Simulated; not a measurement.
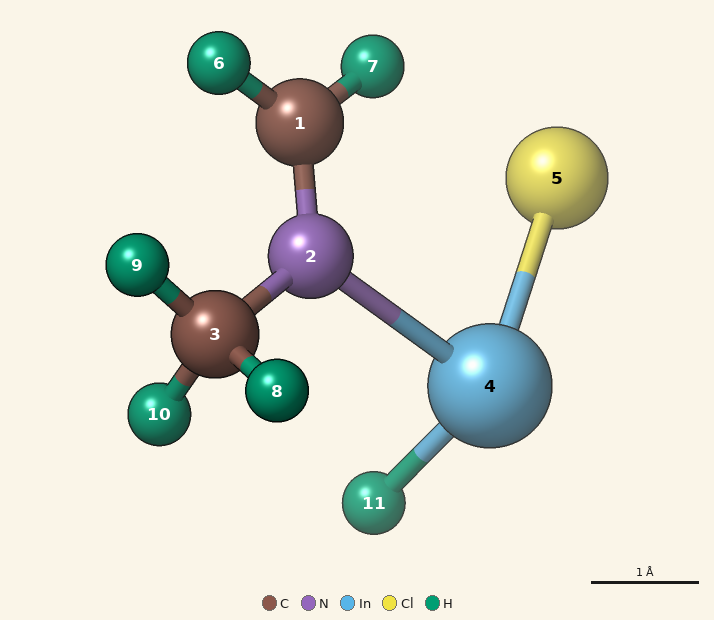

Orthographic view. Atoms fade into the background with distance from the viewer. Charge 0, doublet. The geometry was computed by an optimisation with PBE0-D4/def2-TZVP.

Write a Z-matrix (Å, degrees) in the order of the atom numbers, with these reference atoms: 2 to 1; 3 to 2, 1; 4 to 2, 1, 3; 5 to 4, 2, 1; 6 to 1, 2, 3; 7 to 1, 6, 2; 8 to 3, 2, 1; 9 to 3, 8, 2; 10 to 3, 8, 9; 11 to 4, 2, 1.

```
C  
N    1   1.261
C    2   1.445   1   120.3
In   2   2.385   1   121.6   3  -179.1
Cl   4   2.411   2    91.7   1    -8.7
H    1   1.093   2   121.5   3     0.2
H    1   1.088   6   119.7   2   179.7
H    3   1.092   2   109.2   1  -120.8
H    3   1.094   8   109.4   2  -123.2
H    3   1.092   8   107.4   9  -118.8
H    4   1.764   2    96.7   1  -123.6
```

Time and hardware: a run of the PBE0-D4/def2-TZVP relaxation behind this (11 atoms in its input) needed 3.3 min (wall time) on one NVIDIA H100 GPU, with 2 threads of AMD EPYC 7R13. The host and GPU were shared with other jobs. The program was a development build.
